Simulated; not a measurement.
## Single-point calculation, with input and output: Mn₃Cu

The run: single-point calculation of Mn₃Cu (Pm-3n, 8 atoms in the cell). Method and program: DFT PBE, scalar-relativistic, plane waves, PAW, spin-polarised.

The structure was made by swapping elements on the sites of another compound; it need not be a known phase. It belongs to a series of runs on one base structure; here: A15 type (Pm-3n, No. 223). Figures and captions count atoms from 1; the log counts them from 0 in places.

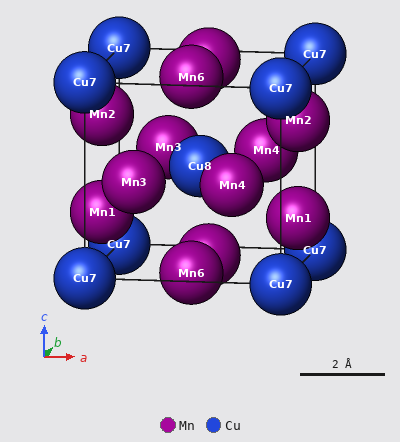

**Figure 1.** The input geometry (spheres-only view of the cell of the calculation, seen slightly off an axis; atoms are numbered from 1 in the order of the input).

Input:
```yaml
crystal:
  lattice:
    - [4.7545597345, 0.0, 0.0]
    - [0.0, 4.7545597345, 0.0]
    - [0.0, 0.0, 4.7545597345]
  atoms:
    - { symbol: Mn, position: [0.0, 0.5, 0.25], spin: 4.0 }
    - { symbol: Mn, position: [0.0, 0.5, 0.75], spin: 4.0 }
    - { symbol: Mn, position: [0.25, 0.0, 0.5], spin: 4.0 }
    - { symbol: Mn, position: [0.75, 0.0, 0.5], spin: 4.0 }
    - { symbol: Mn, position: [0.5, 0.75, 0.0], spin: 4.0 }
    - { symbol: Mn, position: [0.5, 0.25, 0.0], spin: 4.0 }
    - { symbol: Cu, position: [0.0, 0.0, 0.0] }
    - { symbol: Cu, position: [0.5, 0.5, 0.5] }
basis:
  ecutwfc: 420
kpoints:
  mp_grid: { grid: [4, 4, 4] }
hamiltonian:
  xc: pbe
scf:
  occupations: { method: gaussian, width: 0.1 }
  lower_state_search: "off"
output:
  forces: true
  stress: true
  eigenvalues: true
  populations: true
magnetization:
  spin_polarized: true
```

Run on 1 thread of Intel Xeon @ 2.90GHz (Ice Lake), 192 GiB of memory available, shared host.

Run as:
```bash
dft run input.yaml --threads 1 --pin off --max-ram 2560MiB --backend cpu --events-out ev --progress --plain --runs-dir out
```

Output:
```
Engine: dft, x86_64-unknown-linux-gnu
Pseudopotentials: kind: paw
Pseudopotential: Mn, paw, valence charge 15, recommended cutoff 420 eV (normal), Mn.paw
Pseudopotential: Cu, paw, valence charge 19, recommended cutoff 420 eV (normal), Cu.paw
Functional definition: PBE
  parameter kappa = 0.804
  parameter beta = 0.06672455060314922
  exchange = pbe_x(kappa = kappa, mu = beta*pi^2/3)
  correlation = pbe_c(beta = beta)
Crystal: 8 atoms, lattice volume = 107.481 Å³
Basis set: ecut = 420 eV, 2103 PW (Γ), exchange–correlation on 64×64×64 points (8 copies of the dense FFT grid, shifted against one another)
Bands: 92, of which v1, the nominal top of the filled ones, is band 64 counted from 1 (63 counted from 0)
Symmetry: 48 space group operations
Space group: Pm-3n (ITA 223), of the structure as read, at distance tolerance 4.8e-5 Å
Magnetic group: BNS 223.104 (UNI 1606), of the structure as read, at distance tolerance 4.8e-5 Å
k-points: 10 of 64
Non-local potential: Mn, projectors of the file, l = 0: 3, l = 1: 2, l = 2: 3, l = 3: 1
Non-local potential: Cu, projectors of the file, l = 0: 3, l = 1: 2, l = 2: 3, l = 3: 1
PAW form: soft (Blöchl's): semilocal exchange-correlation on the pseudo side does not see the compensation charge
PAW one-centre angular grid: Mn, 590 points (default); XC on 64 Gauss nodes
PAW one-centre angular grid: Cu, 590 points (default); XC on 64 Gauss nodes
Initial density: superposition of atomic densities (chi_scale 0.1, normalization cell)
Starting moments: Σ|m| = 24 μB on 6 of 8 sites
Initial wavefunctions: pseudopotential atomic-orbital guess
Functional: x = pbe(κ = 0.804, μ = 0.2195149727645171), c = pbe(β = 0.06672455060314922)
SCF iter   1: F=—  HF=-36657.415850 eV  |F-HF|=—  |Δ(HF+E_count)|=         —  Δρ=4.25e-1 (↑3.72e-1 ↓4.25e-1)  dr2=5.86e2  dr2_m=7.88e0  M=14.771 μB ∫|m|=15.995 μB  β_m=0.30  ethr=3.10e-3  ⟨swp⟩=4.6  Hψ=5566  notcnv=0  defer=45
preconditioner: auto → Kerker (q_TF=auto, 2.809 Å⁻¹)  [metal: Δε(μ)=0.007 eV  Ē_g=7.717 eV  σ=0.100 eV  W_gap=0.04  n_scr=32 (ndim 8)  ℏωp=28.7 eV  f_vac=0.000  D(μ)=26.30/eV (n_scr^D=514)]
spin=Collinear: Kerker preconditioning applied to the charge; magnetization (m = ρ↑ − ρ↓) channel mixes plain (no charge-response kernel on spin).
SCF iter   2: F=—  HF=-36677.805835 eV  |F-HF|=—  |Δ(HF+E_count)|=    2.04e1  Δρ=2.56e-1 (↑2.56e-1 ↓1.87e-1)  dr2=1.08e2  dr2_m=7.86e0  M=16.764 μB ∫|m|=17.318 μB  β_m=0.30  ethr=3.10e-3  ⟨swp⟩=4.0  Hψ=6233  notcnv=0  defer=229
SCF iter   3: F=—  HF=-36643.645236 eV  |F-HF|=—  |Δ(HF+E_count)|=    3.42e1  Δρ=1.17e-1 (↑1.17e-1 ↓8.89e-2)  dr2=2.36e1  dr2_m=1.59e0  M=19.838 μB ∫|m|=20.270 μB  β_m=0.30  ethr=3.10e-3  ⟨swp⟩=3.1  Hψ=4689  notcnv=0  defer=239
SCF iter   4: F=—  HF=-36639.130371 eV  |F-HF|=—  |Δ(HF+E_count)|=    4.51e0  Δρ=4.55e-2 (↑4.55e-2 ↓3.19e-2)  dr2=4.12e-1  dr2_m=1.35e0  M=19.959 μB ∫|m|=20.495 μB  β_m=0.30  ethr=3.10e-3  ⟨swp⟩=3.0  Hψ=4202  notcnv=0  defer=239
SCF iter   5: F=—  HF=-36639.421456 eV  |F-HF|=—  |Δ(HF+E_count)|=   2.91e-1  Δρ=3.09e-2 (↑3.09e-2 ↓3.00e-2)  dr2=6.78e-2  dr2_m=8.91e-1  M=19.603 μB ∫|m|=20.196 μB  β_m=0.30  ethr=3.22e-4  ⟨swp⟩=2.0  Hψ=3014  notcnv=0  defer=239
Mixer restart at iter 5: flushing history
spin-set hold released at iteration 5 (the charge has settled, or the pull on large starting moments outlasts its swing): the magnetisation degrees of freedom join the quasi-Newton model from the next iteration; the mixer history was flushed
SCF iter   6: F=—  HF=-36639.561153 eV  |F-HF|=—  |Δ(HF+E_count)|=   1.40e-1  Δρ=2.96e-2 (↑2.96e-2 ↓2.29e-2)  dr2=2.20e-1  dr2_m=6.12e-1  M=19.277 μB ∫|m|=19.897 μB  β_m=0.65  ethr=5.30e-5  ⟨swp⟩=2.0  Hψ=3240  notcnv=0  defer=239
SCF iter   7: F=—  HF=-36639.864659 eV  |F-HF|=—  |Δ(HF+E_count)|=   3.04e-1  Δρ=2.84e-2 (↑1.51e-2 ↓2.84e-2)  dr2=5.49e-1  dr2_m=3.25e-1  M=18.439 μB ∫|m|=19.150 μB  β_m=0.77  ethr=5.30e-5  ⟨swp⟩=2.4  Hψ=3246  notcnv=0  defer=239
SCF iter   8: F=—  HF=-36639.939815 eV  |F-HF|=—  |Δ(HF+E_count)|=   7.52e-2  Δρ=1.44e-2 (↑1.44e-2 ↓9.79e-3)  dr2=9.42e-2  dr2_m=1.06e-1  M=16.814 μB ∫|m|=17.654 μB  β_m=0.89  ethr=5.30e-5  ⟨swp⟩=2.0  Hψ=3718  notcnv=0  defer=239
SCF iter   9: F=—  HF=-36639.992702 eV  |F-HF|=—  |Δ(HF+E_count)|=   5.29e-2  Δρ=1.05e-2 (↑7.82e-3 ↓1.05e-2)  dr2=2.67e-1  dr2_m=3.79e-3  M=16.623 μB ∫|m|=17.448 μB  β_m=0.95  ethr=5.30e-5  ⟨swp⟩=2.1  Hψ=2746  notcnv=0  defer=239
SCF iter  10: F=—  HF=-36639.982003 eV  |F-HF|=—  |Δ(HF+E_count)|=   1.07e-2  Δρ=4.55e-3 (↑4.26e-3 ↓4.55e-3)  dr2=5.29e-2  dr2_m=6.33e-4  M=16.356 μB ∫|m|=17.154 μB  β_m=0.76  ethr=5.30e-5  ⟨swp⟩=2.1  Hψ=2715  notcnv=0  defer=239
SCF iter  11: F=—  HF=-36639.969934 eV  |F-HF|=—  |Δ(HF+E_count)|=   1.21e-2  Δρ=2.13e-3 (↑2.03e-3 ↓2.13e-3)  dr2=3.53e-3  dr2_m=3.07e-3  M=16.428 μB ∫|m|=17.226 μB  β_m=0.88  ethr=4.14e-5  ⟨swp⟩=2.0  Hψ=2890  notcnv=0  defer=239
SCF iter  12: F=—  HF=-36639.971450 eV  |F-HF|=—  |Δ(HF+E_count)|=   1.52e-3  Δρ=1.72e-3 (↑7.33e-4 ↓1.72e-3)  dr2=4.07e-3  dr2_m=3.75e-4  M=16.341 μB ∫|m|=17.130 μB  β_m=0.94  ethr=2.75e-6  ⟨swp⟩=1.5  Hψ=1881  notcnv=0  defer=239
SCF iter  13: F=—  HF=-36639.971263 eV  |F-HF|=—  |Δ(HF+E_count)|=   1.87e-4  Δρ=2.44e-4 (↑2.44e-4 ↓1.71e-4)  dr2=1.04e-5  dr2_m=3.34e-5  M=16.363 μB ∫|m|=17.148 μB  β_m=0.97  ethr=2.75e-6  ⟨swp⟩=2.0  Hψ=1903  notcnv=0  defer=239
SCF iter  14: F=—  HF=-36639.971288 eV  |F-HF|=—  |Δ(HF+E_count)|=   2.54e-5  Δρ=1.37e-4 (↑1.37e-4 ↓1.06e-4)  dr2=1.75e-5  dr2_m=8.93e-6  M=16.344 μB ∫|m|=17.129 μB  β_m=0.98  ethr=8.13e-9  ⟨swp⟩=2.4  Hψ=3039  notcnv=0  defer=239
SCF iter  15: F=—  HF=-36639.971290 eV  |F-HF|=—  |Δ(HF+E_count)|=   2.11e-6  Δρ=5.47e-5 (↑5.47e-5 ↓3.60e-5)  dr2=8.39e-7  dr2_m=1.70e-6  M=16.345 μB ∫|m|=17.129 μB  β_m=0.99  ethr=8.13e-9  ⟨swp⟩=2.0  Hψ=2380  notcnv=0  defer=239
SCF iter  16: F=-36639.971291 eV  HF=-36639.971291 eV  |F-HF|=1.47e-8  |Δ(HF+E_count)|=   8.69e-7  Δρ=6.33e-6 (↑5.62e-6 ↓6.33e-6)  dr2=4.55e-8  dr2_m=9.42e-9  M=16.345 μB ∫|m|=17.130 μB  ethr=7.81e-11  ⟨swp⟩=9.2  Hψ=9902  notcnv=0
SCF 1 converged in 16 iterations: F = -36639.971291 eV  dr2 = 4.55e-8
  greatest PAW one-centre occupation: 1.001 electrons in one spin orbital (limit 2), on the Mn atom at site 3 (counted from 0), in its partial waves of l = 1
```

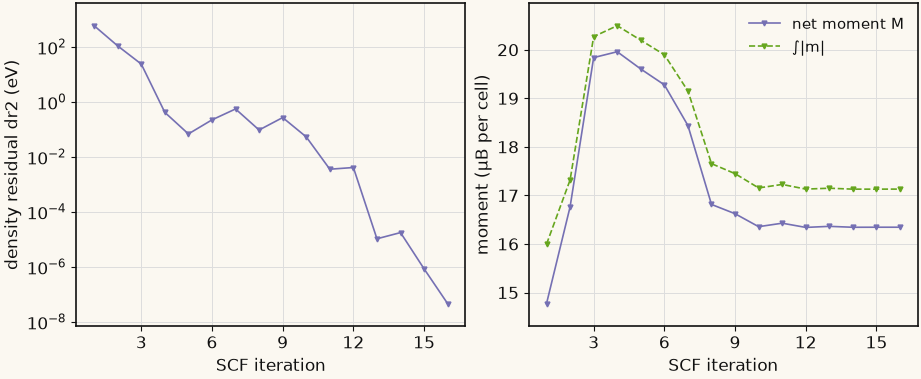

**Figure 2.** Convergence of the self-consistent field: density residual dr2 and magnetic moment against the SCF iteration. The residual falls unevenly and jumps up by a factor of two or more 3 times on the way down. The net moment goes from 14.8 to 16.3 μB per cell, with excursions between 14.8 and 20.0 on the way.

```
SCF converged after 16 iterations
Magnetization: 16.3454 μB (72.1727 up, 55.8273 down)
Absolute magnetization: 17.1409 μB (∫|ρ↑−ρ↓|, with the PAW one-centre terms)
Spin contamination: 0.3349 ħ² per cell (⟨S²⟩ above its minimum at these occupations)
Per-site moments (μB) at R_I (Å): [(2.5733436030737438, 0.9806279452406249), (2.573343603073744, 0.9806279452406249), (2.5733436030737438, 0.9806279452406249), (2.5733436030737438, 0.9806279452406249), (2.573343603073745, 0.9806279452406249), (2.5733436030737455, 0.9806279452406249), (0.1318504022069091, 1.0963753730969894), (0.13185040220690708, 1.0963753730969894)]
Free energy (F): -36639.971291 eV
Harris-Foulkes:  -36639.971291 eV  (|F-HF|=1.47e-8)
Internal energy: -36639.902506 eV  (E = F + TS)
E sigma→0 (E₀):  -36639.936899 eV
Entropy (-TS):   -0.068785 eV (-8.598 meV/atom)
Fermi energy:    15.461704 eV
--- Per-component energies (eV) ---
  E_band       = -2121.916463
  E_kinetic    = 2417.242200
  E_local      = -19672.233802  (includes V_loc(G=0)·N_el)
  E_nonlocal   = 2231.388081
  E_hartree    = 8344.066386
  E_xc         = -856.827917
  E_vxc        = -1098.240041  (∫ρ·V_xc dr)
  E_paw        = -11123.208020  (= ΣΔE_a)
  E_vpaw       = -2688.240424  (= ΣTr[D̂ρ^β])
  E_aug_tail   = 0.000598  (compensation charges beyond the density's cutoff)
  E_ewald      = -17980.330032
  E_smearing   = -0.068785  (= −TS)
  E_closure    = 0.000000  (closes the sum)
  Σ components = -36639.971291   (vs F -36639.971291, Δ=0.00e0)
--- Forces (eV/Å), atoms counted from 1 ---
  atom   1  Mn    -0.00000000     0.00000000     0.00000000
  atom   2  Mn    -0.00000000     0.00000000     0.00000000
  atom   3  Mn     0.00000000    -0.00000000     0.00000000
  atom   4  Mn     0.00000000     0.00000000     0.00000000
  atom   5  Mn     0.00000000     0.00000000     0.00000000
  atom   6  Mn    -0.00000000    -0.00000000     0.00000000
  atom   7  Cu     0.00000000    -0.00000000     0.00000000
  atom   8  Cu     0.00000000    -0.00000000    -0.00000000
  max |Σ_I F_I| component: 1.19e-17 eV/Å
--- Stress (GPa, compression-positive) ---
       -8.990659       0.000000       0.000000
        0.000000      -8.990659       0.000000
        0.000000       0.000000      -8.990659
  P = ⅓ Tr σ = -8.9907 GPa (-89.907 kbar)
--- Band table (eV; the first three rows and the last of 20) ---
  k-point 0 ↑: bands = ["-97.6471", "-97.6471", "-64.7215", "-64.7025", "-64.7025", "-64.6286", "-64.6286", "-64.6286", "-54.9870", "-54.9870", "-54.9870", "-54.9869", "-54.9869", "-54.9869", "-33.5700", "-33.5700", "-33.5700", "-33.5595", "-33.5595", "-33.5192", "-33.4763", "-33.4763", "-33.4763", "-33.4742", "-33.4742", "-33.4742", "-33.4474", "-33.4474", "-33.4474", "-32.9795", "-32.9795", "-32.9795", "7.3916", "11.0302", "11.0302", "11.1918", "11.7705", "11.7705", "11.7705", "11.9976", "11.9976", "11.9976", "12.0320", "12.0320", "12.3662", "12.3662", "12.3662", "12.4055", "12.5714", "12.5714", "12.5714", "12.8696", "12.8955", "12.8955", "13.2699", "13.2699", "13.2699", "13.8744", "13.8744", "13.8744", "13.8981", "13.8981", "14.7003", "14.7003", "14.7003", "14.9380", "14.9380", "15.3842", "15.3842", "15.3842", "15.4137", "15.4137", "15.4137", "17.2762", "17.2762", "17.2762", "17.6836", "17.6836", "18.1448", "22.5815", "22.5815", "22.5815", "23.4326", "23.4326", "23.4615", "23.4615", "23.4615", "23.6125", "25.2470", "25.2470", "25.2470", "28.0845"]
  k-point 1 ↑: bands = ["-97.6471", "-97.6471", "-64.7168", "-64.7046", "-64.6937", "-64.6402", "-64.6286", "-64.6286", "-54.9870", "-54.9870", "-54.9869", "-54.9869", "-54.9869", "-54.9869", "-33.5695", "-33.5675", "-33.5675", "-33.5609", "-33.5275", "-33.4889", "-33.4889", "-33.4850", "-33.4703", "-33.4606", "-33.4598", "-33.4598", "-33.4516", "-33.4516", "-33.4514", "-33.0640", "-32.9796", "-32.9796", "7.8403", "10.5505", "10.9659", "11.2241", "11.5965", "11.5965", "11.7520", "11.8127", "11.9633", "12.0959", "12.0959", "12.1669", "12.3252", "12.3252", "12.3906", "12.4801", "12.6484", "12.6484", "12.6679", "12.7773", "12.9928", "13.1334", "13.1655", "13.3682", "13.3682", "13.8317", "13.8600", "13.9756", "13.9756", "13.9809", "14.7459", "14.7459", "14.7893", "14.8065", "14.8380", "15.3502", "15.3502", "15.4369", "15.4648", "15.5010", "15.5010", "15.7110", "17.2258", "17.2258", "17.5192", "17.8362", "20.1818", "20.7557", "20.7557", "20.9276", "22.2727", "23.8944", "23.9245", "24.4466", "24.4466", "26.2992", "26.7777", "26.7901", "26.7901", "27.0763"]
  k-point 2 ↑: bands = ["-97.6471", "-97.6471", "-64.7098", "-64.7098", "-64.6679", "-64.6679", "-64.6286", "-64.6286", "-54.9869", "-54.9869", "-54.9869", "-54.9869", "-54.9869", "-54.9869", "-33.5652", "-33.5652", "-33.5648", "-33.5648", "-33.5054", "-33.5054", "-33.4923", "-33.4923", "-33.4608", "-33.4608", "-33.4606", "-33.4606", "-33.4498", "-33.4498", "-33.2654", "-33.2654", "-32.9796", "-32.9796", "9.0721", "9.0721", "11.0734", "11.0734", "11.5163", "11.5163", "11.8524", "11.8524", "11.9416", "11.9416", "11.9428", "11.9428", "12.4084", "12.4084", "12.5373", "12.5373", "12.6882", "12.6882", "12.7042", "12.7042", "13.5817", "13.5817", "13.5948", "13.5948", "13.6347", "13.6347", "13.7243", "13.7243", "13.9603", "13.9603", "14.6219", "14.6219", "14.7202", "14.7202", "14.7969", "14.7969", "15.2901", "15.2901", "15.4881", "15.4881", "15.9437", "15.9437", "16.9892", "16.9892", "17.5111", "17.5111", "19.7819", "19.7819", "20.3608", "20.3608", "24.9133", "24.9133", "25.0638", "25.0638", "25.0836", "25.0836", "25.5730", "25.5730", "25.7594", "25.7594"]
  k-point 9 ↓: bands = ["-97.3256", "-97.3256", "-61.7307", "-61.7307", "-61.7307", "-61.7307", "-61.7307", "-61.7307", "-54.6785", "-54.6785", "-54.6785", "-54.6785", "-54.6785", "-54.6785", "-30.7736", "-30.7736", "-30.7736", "-30.7736", "-30.7736", "-30.7736", "-30.4885", "-30.4885", "-30.4234", "-30.4234", "-30.4234", "-30.4234", "-30.4234", "-30.4234", "-30.3958", "-30.3958", "-30.3958", "-30.3958", "11.4342", "11.4342", "11.6734", "11.6734", "11.6734", "11.6734", "11.6734", "11.6734", "12.2611", "12.2611", "12.2611", "12.2611", "13.4887", "13.4887", "13.4887", "13.4887", "13.4887", "13.4887", "15.2354", "15.2354", "15.2354", "15.2354", "15.2354", "15.2354", "16.0283", "16.0283", "16.0283", "16.0283", "16.0283", "16.0283", "16.6019", "16.6019", "16.6019", "16.6019", "17.5409", "17.5409", "17.5409", "17.5409", "17.5409", "17.5409", "18.3031", "18.3031", "18.3031", "18.3031", "18.3031", "18.3031", "18.5127", "18.5127", "28.1436", "28.1436", "28.2231", "28.2231", "28.2231", "28.2231", "28.2231", "28.2231", "28.7663", "28.7663", "28.7663", "28.7663"]
--- Löwdin populations: 8 sites ---
  site symbol       q [e]    m [muB]
     0     Mn     14.8248     2.7613
     1     Mn     14.8248     2.7613
     2     Mn     14.8248     2.7613
     3     Mn     14.8248     2.7613
     4     Mn     14.8248     2.7613
     5     Mn     14.8248     2.7613
     6     Cu     18.7070     0.0901
     7     Cu     18.7070     0.0901
  spilling = 0.012789 (of n_electrons = 128.000000)
```

File populations.tsv:
```
# site	symbol	l	j	q_up	q_dn
# orbitals = lowdin
# n_electrons = 128.000000
# spilling = 0.012789
0	Mn	0_3S	-	0.999320	0.999452
0	Mn	0_4S	-	0.438695	0.486491
0	Mn	1_3P	-	2.998447	2.997607
0	Mn	2_3D	-	4.356592	1.548214
1	Mn	0_3S	-	0.999320	0.999452
1	Mn	0_4S	-	0.438695	0.486491
1	Mn	1_3P	-	2.998447	2.997607
1	Mn	2_3D	-	4.356592	1.548214
2	Mn	0_3S	-	0.999320	0.999452
2	Mn	0_4S	-	0.438695	0.486491
2	Mn	1_3P	-	2.998447	2.997607
2	Mn	2_3D	-	4.356592	1.548214
3	Mn	0_3S	-	0.999320	0.999452
3	Mn	0_4S	-	0.438695	0.486491
3	Mn	1_3P	-	2.998447	2.997607
3	Mn	2_3D	-	4.356592	1.548214
4	Mn	0_3S	-	0.999320	0.999452
4	Mn	0_4S	-	0.438695	0.486491
4	Mn	1_3P	-	2.998447	2.997607
4	Mn	2_3D	-	4.356592	1.548214
5	Mn	0_3S	-	0.999320	0.999452
5	Mn	0_4S	-	0.438695	0.486491
5	Mn	1_3P	-	2.998447	2.997607
5	Mn	2_3D	-	4.356592	1.548214
6	Cu	0_3S	-	0.997950	0.997964
6	Cu	0_4S	-	0.480588	0.578978
6	Cu	1_3P	-	2.999266	2.999183
6	Cu	2_3D	-	4.920756	4.732330
7	Cu	0_3S	-	0.997950	0.997964
7	Cu	0_4S	-	0.480588	0.578978
7	Cu	1_3P	-	2.999266	2.999183
7	Cu	2_3D	-	4.920756	4.732330
```

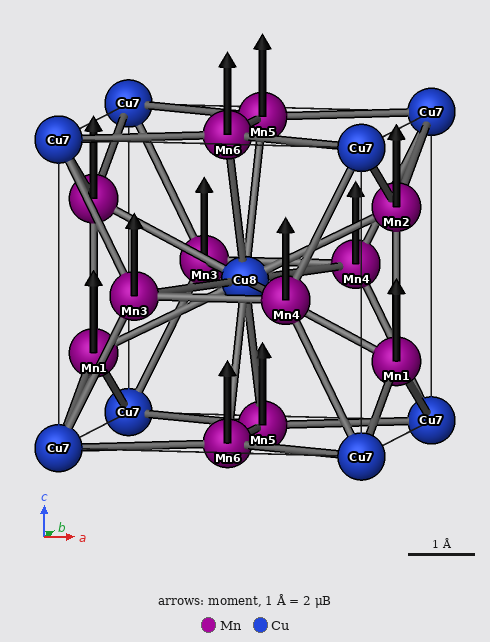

**Figure 3.** Magnetic moments of the sites as black arrows (ball-and-stick view of the cell of the calculation, seen slightly off an axis; atoms are numbered from 1 in the order of the input); small moments hardly show. The run is collinear, so the axis drawn is arbitrary. Site moments: all 6 Mn atoms (2.57 μB); Cu7, Cu8 (0.13 μB). They are counted near the atoms and needn't add up to the moment of the cell.

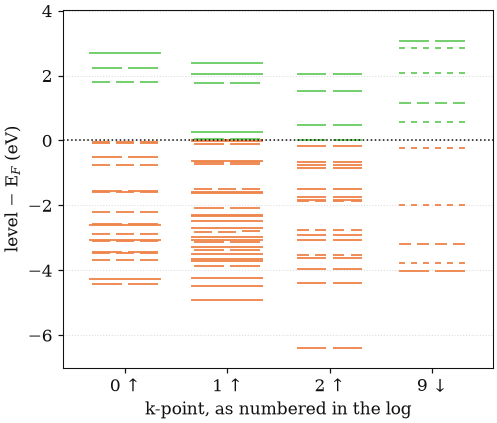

**Figure 4.** Kohn–Sham levels near the Fermi level (dotted) at the few k-points that the log prints; levels within 0.02 eV of each other stand side by side. The system is metallic on the full mesh.

Summary:

- outcome: converged
- space group (tolerance 0.01 Å): Pm-3n (223)
- electrons treated: 128
- free energy: −36639.9713 eV
- Fermi energy: 15.462 eV
- gap on the k-point mesh: none (metallic)
- net moment of the cell: 16.35 μB
- integrated absolute moment: 17.14 μB
- pressure: −8.99 GPa
- largest force (length of the vector): under 0.001 eV/Å
- wall time: 21 s
- peak memory: 0.54 GiB

Remarks:

The cell is under a tension of 9.0 GPa at this level, so it is not at its equilibrium volume.
